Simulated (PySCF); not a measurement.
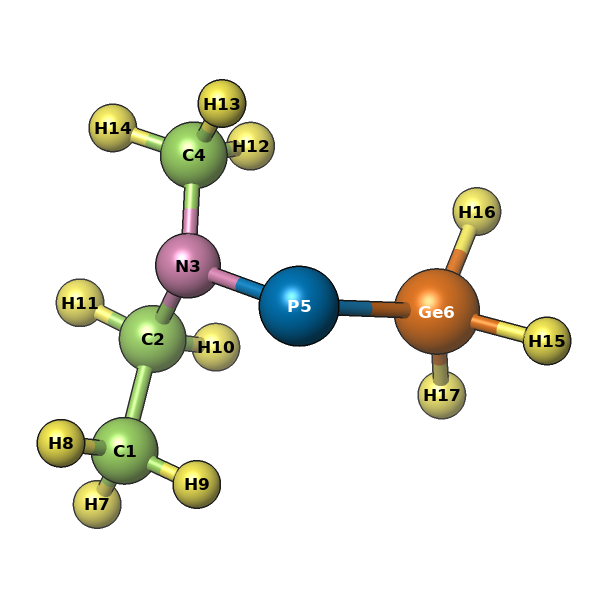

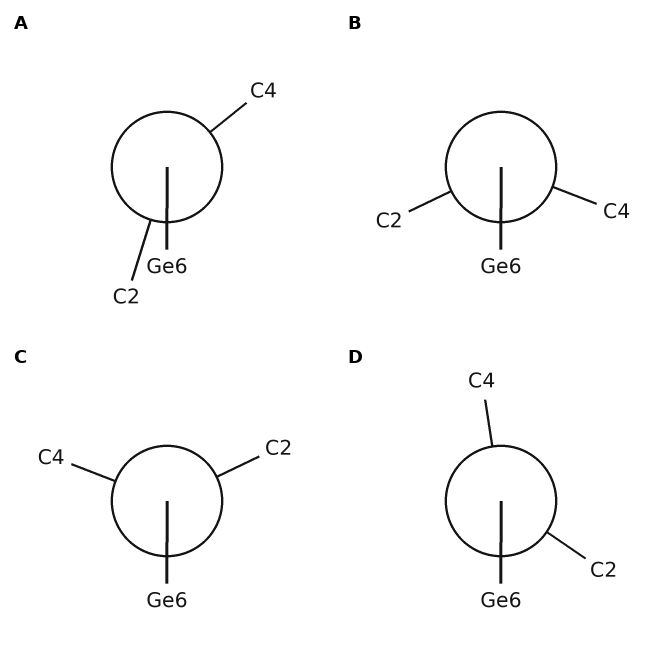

Atoms fade into the background with distance from the viewer. Bonds that would overlap in a projection are set slightly apart. The species has charge −1 and is a spin singlet. The geometry was computed by an optimisation with GFN2-xTB. No frequency run is at hand to confirm it as a minimum.

> Which Newman projection shows the view along P5–N3, with P5 in front?

B. The torsion angle Ge6–P5–N3–C2 is 64°, synclinal (gauche).

The TDDFT PBE0/def2-SVPD run behind this (17 atoms in its input) took 1.9 min of wall time on one thread (processor not recorded).
